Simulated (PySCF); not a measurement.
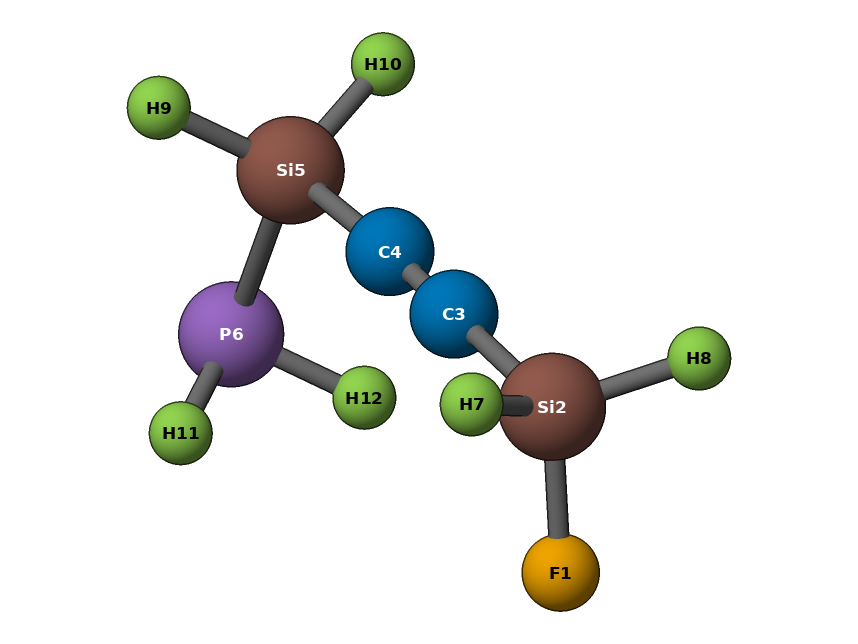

The computed structure is the end point of a GFN2-xTB optimisation. No frequency run is at hand to confirm it as a minimum. Properties computed with GIAO PBE0/pcSseg-1 NMR shielding, non-relativistic, gas phase (PySCF 2.14.0). Principal shieldings σ11 ≤ σ22 ≤ σ33, span Ω = σ33 − σ11, skew κ = 3(σiso − σ22)/Ω.

Give the shielding tensors of the P atoms.

| atom | σ11 | σ22 | σ33 | σiso | Ω | κ |
| --- | --- | --- | --- | --- | --- | --- |
| P6 | 558.6 | 604.6 | 637.0 | 600.1 | 78.4 | −0.17 |

Shieldings and span in ppm.

The geometry is semi-empirical. Around P, Si such bond lengths and angles can be off by a tenth of an ångström or more and by several degrees, and values that hang on the shape move with them.

Timing: the PBE0/pcSseg-1 NMR shielding run behind this (12 atoms in its input) needed 30 s (wall time) on one thread of Arm Neoverse N1, with a peak memory of 0.71 GiB. The host was shared with other jobs, which can slow a run.
